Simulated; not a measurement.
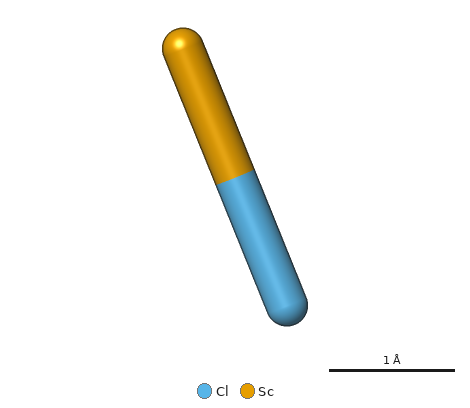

The structure as it stands in the input.

Input:

```yaml
crystal:
  periodic: [false, false, false]
  atoms:
    - {symbol: Cl, position_ang: [0.944922, -0.316247, 0.484088]}
    - {symbol: Sc, position_ang: [-0.944922, 0.316247, -0.484088]}
basis:
  gaussian: {orbitals: def2-SVP}
hamiltonian: {xc: {name: r2SCAN}, dispersion: d4}
md: {timestep: 1 fs, n_steps: 20, ensemble: nvt_nose_hoover, temperature: 700, initial_velocities: maxwell_boltzmann, seed: 7}
```

Command:

```sh
dft run in.yaml --threads 2 --pin off --events-out ev --progress --plain --max-ram 20480MiB --backend cpu
```

Result (its end):

```
mean field -33214.10913773 eV, -1220.5959974799 hartree, gradient 2.7e-5 eV, S^2 0.000000; 11 other end points of the search recorded, 0 dependent functions left out
the calculation of the forces begins
reference -33214.10915551 eV, -1220.5959981331 hartree; 19, 19 occupied and 30, 30 virtual orbitals, 577 factors
md step    20: t =    20.00 fs  T =    10.3 K  F+E_penalty+E_count = -33214.11904467 eV  E_kin = 0.000445 eV  conserved = -33214.11865281 eV  (266 SCF iters)
Total energy: -33214.11906244 eV, -1220.5963622062 hartree
Atom 0 at     0.974156    -0.326031     0.499065 Å, force    -0.752184     0.251741    -0.385348 eV/Å
Atom 1 at    -0.967974     0.323962    -0.495898 Å, force     0.752184    -0.251741     0.385348 eV/Å
Dipole moment:    -0.539687     0.180623    -0.276484 e Å
```

The run converged.

Run time: the run behind this (2 atoms in its input) needed 26 s of wall time on 2 threads of AMD EPYC 7R13. The host was shared, so the time is rough. The program was a development build.
